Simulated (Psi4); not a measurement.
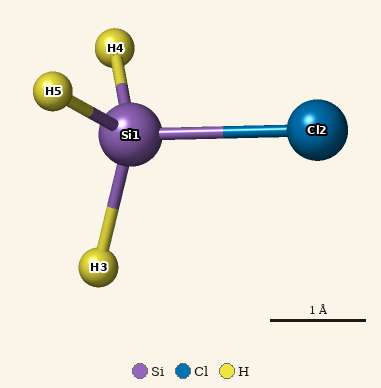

*The starting structure (ball-and-stick view, seen at a tilt; atoms are numbered from 1 in the order of the input).*

Bond lengths as drawn: Cl–Si 2.05 Å and H–Si 1.48 to 1.49 Å.

**SiH₃Cl: geometry relaxation (part 1 of 3)**

SiH₃Cl, SMILES [H][Si]([H])([H])Cl, computed with B3LYP/6-31G**, RKS (Psi4 1.11).

The geometry comes from this level: MMFF94 from SMILES.

**The input (calc.py)**
```python
import psi4
from rdkit import Chem
from rdkit.Chem import AllChem

psi4.set_memory(1600000000)
psi4.set_num_threads(1)
psi4.core.set_output_file('output.dat', False)

rd = Chem.AddHs(Chem.MolFromSmiles('[H][Si]([H])([H])Cl'))
AllChem.EmbedMolecule(rd, randomSeed=830)
AllChem.MMFFOptimizeMolecule(rd, maxIters=2000)
atoms = '\n'.join(Chem.MolToXYZBlock(rd).splitlines()[2:])
geom = psi4.geometry('0 1\n' + atoms + '')

psi4.set_options({
    'basis': '6-31G**',
    'reference': 'rks',
    'geom_maxiter': 60,
})

e = psi4.optimize("b3lyp")
print(f'total energy {e:.8f} hartree = {e * 27.211386:.5f} eV')
print(geom.to_string(dtype='xyz', units='Angstrom'))
```

Run on 1 thread of AMD EPYC (Zen 5), 64 GiB of memory available, shared host.

Command:
```bash
python calc.py
```

**The program's output**
```
gradient() will perform analytic gradient computation.

   => Loading Basis Set <=

    Name: 6-31G**
    Role: ORBITAL
    Keyword: BASIS

         ---------------------------------------------------------
                                   SCF
                              RKS Reference
                        1 Threads,   1525 MiB Core
         ---------------------------------------------------------

  ==> Geometry <==

    Molecular point group: c1
    Full point group: C1

    Geometry (in Angstrom), charge = 0, multiplicity = 1:

       Center              X                  Y                   Z               Mass
    ------------   -----------------  -----------------  -----------------  -----------------
         SI          -1.063666597846    -0.006920575305    -0.015253930169    27.976926534650
         CL           0.982647402154     0.006393424695     0.014092069831    34.968852682000
         H           -1.501681597846    -0.977272575305    -1.050524930169     1.007825032230
         H           -1.527033597846     1.364795424695    -0.345270930169     1.007825032230
         H           -1.539468597846    -0.417244575305     1.330283069831     1.007825032230

  Running in c1 symmetry.

  Rotational constants: A =      2.79557  B =      0.22339  C =      0.22339 [cm^-1]
  Rotational constants: A =  83809.04139  B =   6697.12734  C =   6697.12702 [MHz]
  Nuclear repulsion =   86.537873776195610

  Charge       = 0
  Multiplicity = 1
  Electrons    = 34
  Nalpha       = 17
  Nbeta        = 17

  ==> Algorithm <==

  SCF Algorithm Type is DF.
  DIIS enabled.
  MOM disabled.
  Fractional occupation disabled.
  Guess Type is SAD.
  Energy threshold   = 1.00e-08
  Density threshold  = 1.00e-08
  Integral threshold = 1.00e-12

  ==> Primary Basis <==

  Basis Set: 6-31G**
    Blend: 6-31G**
    Number of shells: 25
    Number of basis functions: 53
    Number of Cartesian functions: 53
    Spherical Harmonics?: false
    Max angular momentum: 2

  ==> DFT Potential <==

   => LibXC <=

    Version 7.1.2

   => Composite Functional: B3LYP <=

    B3LYP Hyb-GGA Exchange-Correlation Functional

    Deriv               =              1
    GGA                 =           TRUE
    Meta                =          FALSE

    Exchange Hybrid     =           TRUE
    MP2 Hybrid          =          FALSE

   => Exchange Functionals <=

    0.0800   Slater exchange
    0.7200         Becke 88

   => Exact (HF) Exchange <=

    0.2000               HF

   => Correlation Functionals <=

    0.1900   Vosko, Wilk & Nusair (VWN5_RPA)
    0.8100   Lee, Yang & Parr

   => LibXC Density Thresholds  <==

    XC_HYB_GGA_XC_B3LYP:  1.00E-15

   => Molecular Quadrature <=

    Radial Scheme          =       TREUTLER
    Pruning Scheme         =           NONE
    Nuclear Scheme         =       TREUTLER

    Blocking Scheme        =         OCTREE
    BS radius alpha        =              1
    Pruning alpha          =              1
    Radial Points          =             75
    Spherical Points       =            302
    Total Points           =         108241
    Total Blocks           =            885
    Max Points             =            256
    Max Functions          =             52
    Weights Tolerance      =       1.00E-15

   => Loading Basis Set <=

    Name: (6-31G** AUX)
    Role: JKFIT
    Keyword: DF_BASIS_SCF

  ==> Integral Setup <==

  DFHelper Memory: AOs need 0.008 GiB; user supplied 0.977 GiB.
  SCF_SUBTYPE=INCORE selected. In-core MEM_DF algorithm will be used.
  Using in-core AOs.

  ==> MemDFJK: Density-Fitted J/K Matrices <==

    J tasked:                   Yes
    K tasked:                   Yes
    wK tasked:                   No
    Memory [MiB]:              1000
    Algorithm:                 Core
    Schwarz Cutoff:           1E-12
    Mask sparsity (%):       0.9968
    Fitting Condition:        1E-10

   => Auxiliary Basis Set <=

  Basis Set: (6-31G** AUX)
    Blend: CC-PVDZ-JKFIT
    Number of shells: 99
    Number of basis functions: 335
    Number of Cartesian functions: 335
    Spherical Harmonics?: false
    Max angular momentum: 3

  Cached 100.0% of DFT collocation blocks in 0.141 [GiB].

  Minimum eigenvalue in the overlap matrix is 9.0185988569E-03.
  Reciprocal condition number of the overlap matrix is 1.7173214931E-03.
    Using symmetric orthogonalization.

  ==> Pre-Iterations <==

  SCF Guess: Superposition of Atomic Densities via on-the-fly atomic UHF (no occupation information).

   -------------------------
    Irrep   Nso     Nmo
   -------------------------
     A         53      53
   -------------------------
    Total      53      53
   -------------------------

  ==> Iterations <==

                           Total Energy        Delta E     RMS |[F,P]|

   @DF-RKS iter SAD:  -751.26709866536180   -7.51267e+02   0.00000e+00
   @DF-RKS iter   1:  -751.50210669265357   -2.35008e-01   4.11688e-03 ADIIS/DIIS
   @DF-RKS iter   2:  -751.51852165063247   -1.64150e-02   3.06775e-03 ADIIS/DIIS
   @DF-RKS iter   3:  -751.53363856314718   -1.51169e-02   3.54073e-04 ADIIS/DIIS
   @DF-RKS iter   4:  -751.53385643892796   -2.17876e-04   1.02452e-04 ADIIS/DIIS
   @DF-RKS iter   5:  -751.53387517037061   -1.87314e-05   1.97248e-05 DIIS
   @DF-RKS iter   6:  -751.53387579599814   -6.25628e-07   2.32651e-06 DIIS
   @DF-RKS iter   7:  -751.53387580525612   -9.25797e-09   3.55001e-07 DIIS
   @DF-RKS iter   8:  -751.53387580551487   -2.58751e-10   3.23986e-08 DIIS
   @DF-RKS iter   9:  -751.53387580551805   -3.18323e-12   1.11295e-09 DIIS
  Energy and wave function converged.

  ==> Post-Iterations <==

   Electrons on quadrature grid:
      Ntotal   =   34.0000030720 ; deviation = 3.072e-06

    Orbital Energies [Eh]
    ---------------------

    Doubly Occupied:

       1A   -101.537674     2A    -66.173724     3A     -9.457231
       4A     -7.218610     5A     -7.212233     6A     -7.212233
       7A     -5.323800     8A     -3.684465     9A     -3.680842
      10A     -3.680842    11A     -0.831556    12A     -0.554038
      13A     -0.395436    14A     -0.389150    15A     -0.389150
      16A     -0.317402    17A     -0.317402

    Virtual:

      18A     -0.008895    19A      0.058558    20A      0.058560
      21A      0.088145    22A      0.185775    23A      0.210004
      24A      0.210005    25A      0.223994    26A      0.400825
      27A      0.455039    28A      0.455039    29A      0.528604
      30A      0.528604    31A      0.578927    32A      0.651092
      33A      0.651094    34A      0.704452    35A      0.865997
      36A      0.866004    37A      0.938901    38A      0.938901
      39A      0.974457    40A      1.116128    41A      1.116129
      42A      1.303550    43A      1.960491    44A      2.057593
      45A      2.057597    46A      2.154319    47A      2.199289
      48A      2.199295    49A      2.465828    50A      2.748856
      51A      2.748857    52A      3.008725    53A      4.261297

    Final Occupation by Irrep:
              A
    DOCC [    17 ]
    NA   [    17 ]
    NB   [    17 ]

  @DF-RKS Final Energy:  -751.53387580551805

   => Energetics <=

    Nuclear Repulsion Energy =             86.5378737761956103
    One-Electron Energy =               -1210.5514352128961946
    Two-Electron Energy =                 413.0143916156992532
    DFT Exchange-Correlation Energy =     -40.5347059845166555
    Empirical Dispersion Energy =           0.0000000000000000
    VV10 Nonlocal Energy =                  0.0000000000000000
    Total Energy =                       -751.5338758055181643

Computation Completed

Properties will be evaluated at   0.000000,   0.000000,   0.000000 [a0]

Properties computed using the SCF density matrix

 Multipole Moments:

 ------------------------------------------------------------------------------------
     Multipole            Electronic (a.u.)      Nuclear  (a.u.)        Total (a.u.)
 ------------------------------------------------------------------------------------

 L = 1.  Multiply by 2.5417464519 to convert [e a0] to [Debye]
 Dipole X            :          4.5346181           -5.2052701           -0.6706520
 Dipole Y            :          0.0295018           -0.0338668           -0.0043650
 Dipole Z            :          0.0650315           -0.0746491           -0.0096177
 Magnitude           :                                                    0.6707352

 ------------------------------------------------------------------------------------

	total time  =          2 seconds =       0.03 minutes

         ------------------------------------------------------------
                                   SCF GRAD
         ------------------------------------------------------------

  ==> Geometry <==

    Molecular point group: c1
    Full point group: C1

    Geometry (in Angstrom), charge = 0, multiplicity = 1:

       Center              X                  Y                   Z               Mass
    ------------   -----------------  -----------------  -----------------  -----------------
         SI          -1.063666597846    -0.006920575305    -0.015253930169    27.976926534650
         CL           0.982647402154     0.006393424695     0.014092069831    34.968852682000
         H           -1.501681597846    -0.977272575305    -1.050524930169     1.007825032230
         H           -1.527033597846     1.364795424695    -0.345270930169     1.007825032230
         H           -1.539468597846    -0.417244575305     1.330283069831     1.007825032230

  Nuclear repulsion =   86.537873776195610

  ==> Basis Set <==

  Basis Set: 6-31G**
    Blend: 6-31G**
    Number of shells: 25
    Number of basis functions: 53
    Number of Cartesian functions: 53
    Spherical Harmonics?: false
    Max angular momentum: 2

  ==> DFJKGrad: Density-Fitted SCF Gradients <==

    Gradient:                    1
    J tasked:                  Yes
    K tasked:                  Yes
    wK tasked:                  No
    Integrals threads:           1
    Memory [MiB]:             1144
    Schwarz Cutoff:          1E-12
    Fitting Condition:       1E-10

   => Auxiliary Basis Set <=

  Basis Set: (6-31G** AUX)
    Blend: CC-PVDZ-JKFIT
    Number of shells: 99
    Number of basis functions: 335
    Number of Cartesian functions: 335
    Spherical Harmonics?: false
    Max angular momentum: 3

   => Molecular Quadrature <=

    Radial Scheme          =       TREUTLER
    Pruning Scheme         =           NONE
    Nuclear Scheme         =       TREUTLER

    Blocking Scheme        =         OCTREE
    BS radius alpha        =              1
    Pruning alpha          =              1
    Radial Points          =             75
    Spherical Points       =            302
    Total Points           =         108241
    Total Blocks           =            885
    Max Points             =            256
    Max Functions          =             52
    Weights Tolerance      =       1.00E-15

  -Total Gradient:
     Atom            X                  Y                   Z
    ------   -----------------  -----------------  -----------------
       1        0.010112671373     0.000065836425     0.000145089243
       2       -0.012934909976    -0.000084386238    -0.000185456332
       3        0.000961626498    -0.001281087382    -0.001354938230
       4        0.000932276881     0.001837175170    -0.000416517639
       5        0.000911055590    -0.000538358443     0.001813307614

	total time  =          0 seconds =       0.00 minutes

    			-----------------------------------------

    			 OPTKING 3.0: for geometry optimizations

    			        with contributions from

    			-----------------------------------------

	                            ===> Fragment 1 <==

	 Z (Atomic Numbers)          Masses                          Geom
	      14.000000            27.976927         -2.01003856 -0.01307799 -0.02882575
	      17.000000            34.968853          1.85693447  0.01208182  0.02663015
	       1.000000             1.007825         -2.83776695 -1.84677752 -1.98520441
	       1.000000             1.007825         -2.88567528  2.57908957 -0.65246750
	       1.000000             1.007825         -2.90917403 -0.78847797  2.51387067

	 - Coordinate -           - BOHR/RAD -       - ANG/DEG -
	 R(1,2)           =         3.867452           2.046568
	 R(1,3)           =         2.806244           1.485000
	 R(1,4)           =         2.806243           1.485000
	 R(1,5)           =         2.806242           1.484999
	 B(2,1,3)         =         1.885117         108.009245
	 B(2,1,4)         =         1.885117         108.009239
	 B(2,1,5)         =         1.885117         108.009271
	 B(3,1,4)         =         1.935444         110.892793
	 B(3,1,5)         =         1.935444         110.892793
	 B(4,1,5)         =         1.935444         110.892767
	 O(2,1,3,4)       =         0.994283          56.968235
	 O(2,1,3,5)       =        -0.994283         -56.968204
	 O(2,1,4,5)       =         0.994283          56.968222
	 O(3,1,2,4)       =        -0.967722         -55.446396
	 O(3,1,2,5)       =         0.967722          55.446381
	 O(3,1,4,5)       =        -0.890834         -51.041023
	 O(4,1,2,3)       =         0.967722          55.446398
	 O(4,1,2,5)       =        -0.967722         -55.446413
	 O(4,1,3,5)       =         0.890834          51.041035
	 O(5,1,2,3)       =        -0.967722         -55.446369
	 O(5,1,2,4)       =         0.967722          55.446398
	 O(5,1,3,4)       =        -0.890834         -51.041035
```

The Psi4 run behind this (5 atoms in its input) took 5.7 s on one thread of AMD EPYC 9R45 (Zen 5). The machine was shared with other jobs, which can slow a run.
